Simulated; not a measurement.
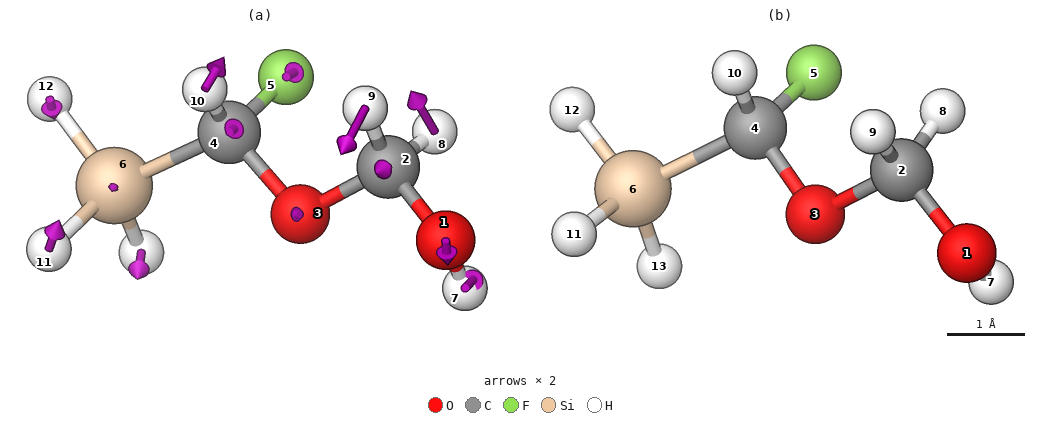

The structure of C2H7FO2Si before (left) and after (right) a relaxation, at one scale. The purple arrows give the displacements, 2 times their true length.

The picture is a ball-and-stick view, seen at a tilt.

The run was meant to prepare an end point of a later path (hydrogen shift) calculation, from a guessed geometry; whether the relaxed structure still is that end point isn't judged here.

These are results of an electronic-structure code, RKS PBE/STO-3G, not measurements.

Input file:
```yaml
crystal:
  periodic: [false, false, false]
  atoms:
    - { symbol: O, position_ang: [-0.3066, -2.9175, 0.6054] }
    - { symbol: C, position_ang: [0.2607, -1.8032, -0.0887] }
    - { symbol: O, position_ang: [-0.3792, -0.5965, 0.3207] }
    - { symbol: C, position_ang: [0.4551, 0.5545, -0.1321] }
    - { symbol: F, position_ang: [0.522, 0.3968, -1.4968] }
    - { symbol: Si, position_ang: [-0.3807, 2.2338, 0.2063] }
    - { symbol: H, position_ang: [-1.2432, -2.8765, 0.2719] }
    - { symbol: H, position_ang: [0.1821, -1.9277, -1.173] }
    - { symbol: H, position_ang: [1.3325, -1.7928, 0.2111] }
    - { symbol: H, position_ang: [1.3876, 0.5239, 0.3328] }
    - { symbol: H, position_ang: [-0.5155, 2.4699, 1.6919] }
    - { symbol: H, position_ang: [0.4908, 3.3194, -0.3223] }
    - { symbol: H, position_ang: [-1.785, 2.3812, -0.4123] }
basis:
  gaussian: { orbitals: STO-3G }
hamiltonian:
  xc: pbe
relax:
  f_tol: 0.02
  max_steps: 50
output:
  orbitals: {}
```

Run as
```bash
dft run input.yaml --threads 1 --pin off --max-ram 2048MiB --backend cpu --events-out ev --progress --plain --runs-dir out
```

Question: Describe what moved and what it gained.

Answer: After 12 accepted moves (13 points after the start) the energy has fallen by 74.0 kJ/mol. The largest force component goes from 4.2 to 0.018 eV/Å. The line search rejected the trial step at point 7 of the run, counted from 0. The atom that moves furthest after the best rigid fit is H9 (0.49 Å). By element the largest moves are H 0.49 Å, F 0.26 Å, O 0.23 Å, C 0.20 Å, Si 0.05 Å. Some distances before and after: C4–H10 1.042 → 1.138 Å, Si6–H13 1.542 → 1.455 Å, C2–O3 1.426 → 1.503 Å, Si6–H11 1.510 → 1.456 Å. Bond angles that change, for instance: O3–C4–Si6 112.4° → 105.4°, O3–C4–F5 103.9° → 110.6°, F5–C4–Si6 107.4° → 113.9°. Among other motions, groups turn about C2–O3 by about 20°.

Limits of the set-up: STO-3G is a minimal basis, so the numbers are rough.

Run time: the PBE/STO-3G relaxation behind this (13 atoms in its input) needed 76 s of wall time on one thread of Arm Neoverse N1, with a peak memory of 0.16 GiB. The host was shared, and the program was a development build.
